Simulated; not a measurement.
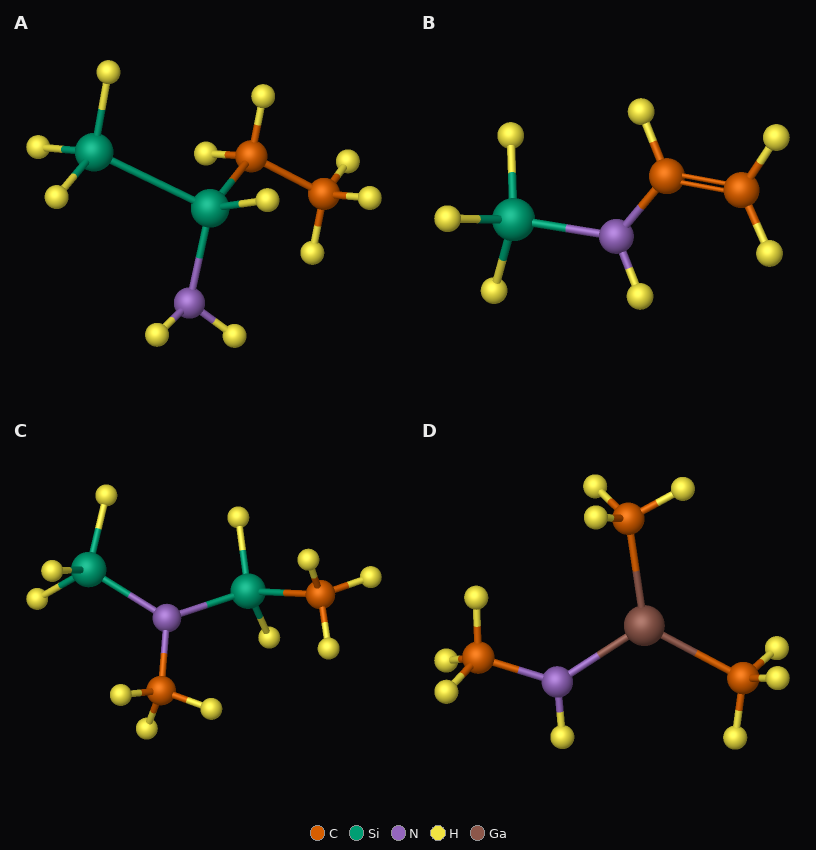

The picture comes from a calculation with the program.

Question: Which panel belongs to which SMILES?
(1) C[NH][Ga]([CH3])[CH3]
(2) C=CN[SiH3]
(3) CC[Si@H](N)[SiH3]
(4) C[SiH2]N(C)[SiH3]

Answer: A is (3), B is (2), C is (4), D is (1).

Time and hardware: 4 timed runs behind this needed 6 to 69 s of wall time each, on 2 threads of AMD EPYC 7R13, plus one NVIDIA H100 GPU for 2 of the runs. Shared hosts and GPUs; development build.
